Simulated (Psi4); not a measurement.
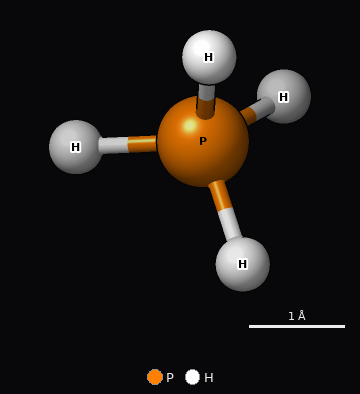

*The structure (ball-and-stick view, seen at a tilt).*

Bond lengths as drawn: H–P 1.42 Å.

# PH$_{4}$ (charge +1): single-point calculation

System: PH$_{4}$ (phosphonium), charge +1.
Method: MP2-F12/cc-pVDZ-F12, RHF (Psi4 1.11).

The geometry was optimised with BP86/pcseg-1.

The input (h4p.py):
```python
import psi4

psi4.set_memory('1600 MB')
psi4.set_num_threads(1)
psi4.set_output_file('output.dat', False)

mol = psi4.geometry("""
1 1
P     -0.000019     0.000000     0.000044
H      1.401475    -0.063319     0.217266
H     -0.637313    -1.048983     0.713402
H     -0.270583    -0.138165    -1.386712
H     -0.493588     1.250490     0.456167
""")

psi4.set_options({
    'basis': 'cc-pVDZ-F12',
    'reference': 'rhf',
    'freeze_core': True,
})

e, wfn = psi4.energy("mp2-f12", molecule=mol, return_wfn=True)
print('E =', round(e, 9))
```

Hardware: 1 thread of Intel Xeon (Granite Rapids), 128 GiB of memory available, shared host.

Command:
```bash
python h4p.py
```

Output:
```
Psi4 1.11 release

    SCF Algorithm Type (re)set to DF.

   => Loading Basis Set <=

    Name: CC-PVDZ-F12
    Role: ORBITAL
    Keyword: BASIS

         ---------------------------------------------------------
                                   SCF
                              RHF Reference
                        1 Threads,   1525 MiB Core
         ---------------------------------------------------------

  ==> Geometry <==

    Molecular point group: c1
    Full point group: C1

    Geometry (in Angstrom), charge = 1, multiplicity = 1:

       Center              X                  Y                   Z               Mass
    ------------   -----------------  -----------------  -----------------  -----------------
         P           -0.000001928986    -0.000000662189     0.000001525914    30.973761998420
         H            1.401492071014    -0.063319662189     0.217223525914     1.007825032230
         H           -0.637295928986    -1.048983662189     0.713359525914     1.007825032230
         H           -0.270565928986    -0.138165662189    -1.386754474086     1.007825032230
         H           -0.493570928986     1.250489337811     0.456124525914     1.007825032230

  Running in c1 symmetry.

  Rotational constants: A =      3.11239  B =      3.11235  C =      3.11223 [cm^-1]
  Rotational constants: A =  93307.12504  B =  93305.83653  C =  93302.31653 [MHz]
  Nuclear repulsion =   23.734816440316276

  Charge       = 1
  Multiplicity = 1
  Electrons    = 18
  Nalpha       = 9
  Nbeta        = 9

  ==> Algorithm <==

  SCF Algorithm Type is DF.
  DIIS enabled.
  MOM disabled.
  Fractional occupation disabled.
  Guess Type is SAD.
  Energy threshold   = 1.00e-08
  Density threshold  = 1.00e-08
  Integral threshold = 1.00e-12

  ==> Primary Basis <==

  Basis Set: CC-PVDZ-F12
    Blend: CC-PVDZ-F12
    Number of shells: 35
    Number of basis functions: 75
    Number of Cartesian functions: 78
    Spherical Harmonics?: true
    Max angular momentum: 2

   => Loading Basis Set <=

    Name: (CC-PVDZ-F12 AUX)
    Role: RIFIT
    Keyword: DF_BASIS_F12

  ==> Integral Setup <==

  DFHelper Memory: AOs need 0.019 GiB; user supplied 1.118 GiB.
  SCF_SUBTYPE=INCORE selected. In-core MEM_DF algorithm will be used.
  Using in-core AOs.

  ==> MemDFJK: Density-Fitted J/K Matrices <==

    J tasked:                   Yes
    K tasked:                   Yes
    wK tasked:                   No
    Memory [MiB]:              1144
    Algorithm:                 Core
    Schwarz Cutoff:           1E-12
    Mask sparsity (%):       0.0000
    Fitting Condition:        1E-10

   => Auxiliary Basis Set <=

  Basis Set: (CC-PVDZ-F12 AUX)
    Blend: DEF2-QZVPP-RI
    Number of shells: 105
    Number of basis functions: 391
    Number of Cartesian functions: 506
    Spherical Harmonics?: true
    Max angular momentum: 5

  Minimum eigenvalue in the overlap matrix is 3.5499518800E-03.
  Reciprocal condition number of the overlap matrix is 5.6878806057E-04.
    Using symmetric orthogonalization.

  ==> Pre-Iterations <==

  SCF Guess: Superposition of Atomic Densities via on-the-fly atomic UHF (no occupation information).

   -------------------------
    Irrep   Nso     Nmo
   -------------------------
     A         75      75
   -------------------------
    Total      75      75
   -------------------------

  ==> Iterations <==

                           Total Energy        Delta E     RMS |[F,P]|

   @DF-RHF iter SAD:  -342.80688161060937   -3.42807e+02   0.00000e+00
   @DF-RHF iter   1:  -342.75465041185532    5.22312e-02   2.97731e-03 ADIIS/DIIS
   @DF-RHF iter   2:  -342.80211382293737   -4.74634e-02   7.71137e-04 ADIIS/DIIS
   @DF-RHF iter   3:  -342.80702949513278   -4.91567e-03   2.28634e-04 ADIIS/DIIS
   @DF-RHF iter   4:  -342.80750684047422   -4.77345e-04   3.50192e-05 DIIS
   @DF-RHF iter   5:  -342.80751636090719   -9.52043e-06   9.49253e-06 DIIS
   @DF-RHF iter   6:  -342.80751666283521   -3.01928e-07   6.51331e-07 DIIS
   @DF-RHF iter   7:  -342.80751666593051   -3.09529e-09   5.59406e-08 DIIS
   @DF-RHF iter   8:  -342.80751666594756   -1.70530e-11   6.26085e-09 DIIS
  Energy and wave function converged.

  ==> Post-Iterations <==

    Orbital Energies [Eh]
    ---------------------

    Doubly Occupied:

       1A    -80.276036     2A     -7.815906     3A     -5.711018
       4A     -5.711018     5A     -5.711018     6A     -1.165430
       7A     -0.829235     8A     -0.829233     9A     -0.829225

    Virtual:

      10A     -0.117733    11A     -0.095455    12A     -0.095448
      13A     -0.095446    14A     -0.063631    15A     -0.063630
      16A     -0.063630    17A      0.036247    18A      0.104694
      19A      0.104698    20A      0.167183    21A      0.167184
      22A      0.167184    23A      0.261242    24A      0.261244
      25A      0.261244    26A      0.342548    27A      0.392567
      28A      0.459987    29A      0.459990    30A      0.459998
      31A      0.552968    32A      0.552969    33A      0.552975
      34A      0.666895    35A      0.666899    36A      0.666912
      37A      0.752244    38A      0.752247    39A      0.918943
      40A      0.918960    41A      0.918965    42A      1.010979
      43A      1.281300    44A      1.281303    45A      1.281306
      46A      1.378459    47A      1.378484    48A      1.539741
      49A      1.539753    50A      1.539757    51A      2.728675
      52A      2.728679    53A      2.772672    54A      2.772697
      55A      2.772705    56A      2.788447    57A      2.788447
      58A      2.788448    59A      2.791786    60A      2.879681
      61A      2.879683    62A      2.879688    63A      2.909097
      64A      3.130762    65A      3.130765    66A      3.130768
      67A      3.730758    68A      6.684417    69A      6.684427
      70A      6.840426    71A      6.840431    72A      6.840442
      73A     18.678960    74A     18.678961    75A     18.678961

    Final Occupation by Irrep:
              A
    DOCC [     9 ]
    NA   [     9 ]
    NB   [     9 ]

  @DF-RHF Final Energy:  -342.80751666594756

   => Energetics <=

    Nuclear Repulsion Energy =             23.7348164403162762
    One-Electron Energy =                -515.3284325666517134
    Two-Electron Energy =                 148.7860994603879021
    Total Energy =                       -342.8075166659475599

Computation Completed

Properties will be evaluated at   0.000000,   0.000000,   0.000000 [a0]

Properties computed using the SCF density matrix

 Multipole Moments:

 ------------------------------------------------------------------------------------
     Multipole            Electronic (a.u.)      Nuclear  (a.u.)        Total (a.u.)
 ------------------------------------------------------------------------------------

 L = 1.  Multiply by 2.5417464519 to convert [e a0] to [Debye]
 Dipole X            :         -0.0000678            0.0000574           -0.0000104
 Dipole Y            :         -0.0000235            0.0000197           -0.0000038
 Dipole Z            :          0.0000528           -0.0000454            0.0000074
 Magnitude           :                                                    0.0000134

 ------------------------------------------------------------------------------------

	total time  =          1 seconds =       0.02 minutes

  //>>>>>>>>>>>>>>>>>>>>>>>>>>>>>>>>>>>//
  //               DFMP2               //
  //<<<<<<<<<<<<<<<<<<<<<<<<<<<<<<<<<<<//

   => Loading Basis Set <=

    Name: (CC-PVDZ-F12 AUX)
    Role: RIFIT
    Keyword: DF_BASIS_F12

	 --------------------------------------------------------
	                          DF-MP2
	      2nd-Order Density-Fitted Moller-Plesset Theory
	              RMP2 Wavefunction,   1 Threads

	 --------------------------------------------------------

   => Auxiliary Basis Set <=

  Basis Set: (CC-PVDZ-F12 AUX)
    Blend: DEF2-QZVPP-RI
    Number of shells: 105
    Number of basis functions: 391
    Number of Cartesian functions: 506
    Spherical Harmonics?: true
    Max angular momentum: 5

	 --------------------------------------------------------
	                 NBF =    75, NAUX =   391
	 --------------------------------------------------------
	   CLASS    FOCC     OCC    AOCC    AVIR     VIR    FVIR
	   PAIRS       5       9       4      66      66       0
	 --------------------------------------------------------

	-----------------------------------------------------------
	 ==================> DF-MP2 Energies <====================
	-----------------------------------------------------------
	 Reference Energy          =    -342.8075166659475599 [Eh]
	 Singles Energy            =      -0.0000000000000000 [Eh]
	 Same-Spin Energy          =      -0.0192216691447043 [Eh]
	 Opposite-Spin Energy      =      -0.1216845237627902 [Eh]
	 Correlation Energy        =      -0.1409061929074944 [Eh]
	 Total Energy              =    -342.9484228588550536 [Eh]
	-----------------------------------------------------------
	 ================> DF-SCS-MP2 Energies <==================
	-----------------------------------------------------------
	 SCS Same-Spin Scale       =       0.3333333333333333 [-]
	 SCS Opposite-Spin Scale   =       1.2000000000000000 [-]
	 SCS Same-Spin Energy      =      -0.0064072230482348 [Eh]
	 SCS Opposite-Spin Energy  =      -0.1460214285153482 [Eh]
	 SCS Correlation Energy    =      -0.1524286515635830 [Eh]
	 SCS Total Energy          =    -342.9599453175111421 [Eh]
	-----------------------------------------------------------

	total time  =          0 seconds =       0.00 minutes

  //>>>>>>>>>>>>>>>>>>>>>>>>>>>>>>>>>>>//
  //              MP2-F12              //
  //<<<<<<<<<<<<<<<<<<<<<<<<<<<<<<<<<<<//

 -----------------------------------------------------------
                      DF-MP2-F12/3C(FIX)
             Density-Fitted Explicitly Correlated
               2nd Order Moeller-Plesset Theory
                RMP2 Wavefunction,  1 Threads

 -----------------------------------------------------------

 Using DF INCORE algorithm

 ===> Forming the OBS and CABS <===

  Orbital Basis Set (OBS)
  Basis Set: CC-PVDZ-F12
    Blend: CC-PVDZ-F12
    Number of shells: 35
    Number of basis functions: 75
    Number of Cartesian functions: 78
    Spherical Harmonics?: true
    Max angular momentum: 2

  Complementary Auxiliary Basis Set (CABS)
    Orthogonalizing basis for space RIBS.
    0 linear dependencies will be 'removed'.
    Projecting out 'ALL' from 'RIBS' to obtain space 'CABS'
    0 linear dependencies will be 'removed'.
        Orbital space before projecting out:    (n = 1): 229
        Orbital space after projecting out:     (n = 1): 154

  Basis Set: CABS
    Blend: CC-PVDZ-F12 + CC-PVDZ-F12-OPTRI
    Number of shells: 83
    Number of basis functions: 229
    Number of Cartesian functions: 259
    Spherical Harmonics?: true
    Max angular momentum: 4

  Auxiliary Basis Set
  Basis Set: (CC-PVDZ-F12 AUX)
    Blend: DEF2-QZVPP-RI
    Number of shells: 105
    Number of basis functions: 391
    Number of Cartesian functions: 506
    Spherical Harmonics?: true
    Max angular momentum: 5

  Frozen Core Orbitals:   5

  ----------------------------------------
      NOCC   NOBS   NCABS    NRI   NAUX
  ----------------------------------------
         9     75     154    229    391
  ----------------------------------------

 ===> Forming the Integrals <===
 No screening will be used to compute integrals
   Fock Matrix
   One-Electron Integrals
     Forming J
     Forming K

 ===> Forming the F12 Intermediate Tensors <===
   [J_AB]^(-1)
   V Intermediate
   X Intermediate
   C Intermediate
   B Intermediate

 ===> Computing F12/3C(FIX) Energy Correction <===

  i   j  |     E_F12(Singlet)     E_F12(Triplet)            E_F12
 ----------------------------------------------------------------------
  6   6  |    -0.002015339164     0.000000000000      -0.002015339164
  6   7  |    -0.004436186721    -0.000502735642      -0.004938922363
  6   8  |    -0.004436184614    -0.000502742008      -0.004938926622
  6   9  |    -0.004436138692    -0.000502760592      -0.004938899283
  7   7  |    -0.003809367043     0.000000000000      -0.003809367043
  7   8  |    -0.001571252261    -0.000719689481      -0.002290941741
  7   9  |    -0.003157749582    -0.000719694328      -0.003877443910
  8   8  |    -0.003973592567     0.000000000000      -0.003973592567
  8   9  |    -0.002829281433    -0.000719702330      -0.003548983763
  9   9  |    -0.003180335240     0.000000000000      -0.003180335240

 ===> DF-MP2-F12/3C(FIX) Energies <===

     RHF Reference Energy:              -342.807516665948
     CABS Singles Correction:            -0.003451051638
     CABS-corrected Reference Energy:   -342.810967717586
     MP2 Correlation Energy:             -0.140906192907
     F12/3C(FIX) Correction Energy:      -0.037512751698
     MP2-F12/3C(FIX) Correlation Energy: -0.178418944606
  Total DF-MP2-F12/3C(FIX) Energy:      -342.989386662191

	total time  =         11 seconds =       0.18 minutes
```

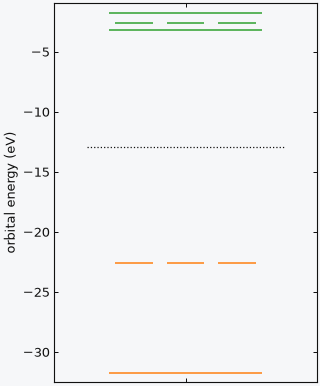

*Orbital energies near the frontier (SCF reference); the dotted line parts filled from empty levels, and levels within 0.02 eV of each other stand side by side.*

Highest filled −22.56 eV, lowest empty −3.20 eV, 19.36 eV apart.

Key numbers:

| quantity | value |
| --- | --- |
| outcome | converged |
| total energy | −342.989387 hartree |
| SCF energy | −342.807517 hartree |
| MP2 energy | −342.948423 hartree |
| correlation energy | −0.178419 hartree |
| basis functions | 75 |
| HOMO of the SCF reference | −22.56 eV |
| LUMO of the SCF reference | −3.20 eV |
| wall time | 14 s |
| peak memory | 0.9 GiB |
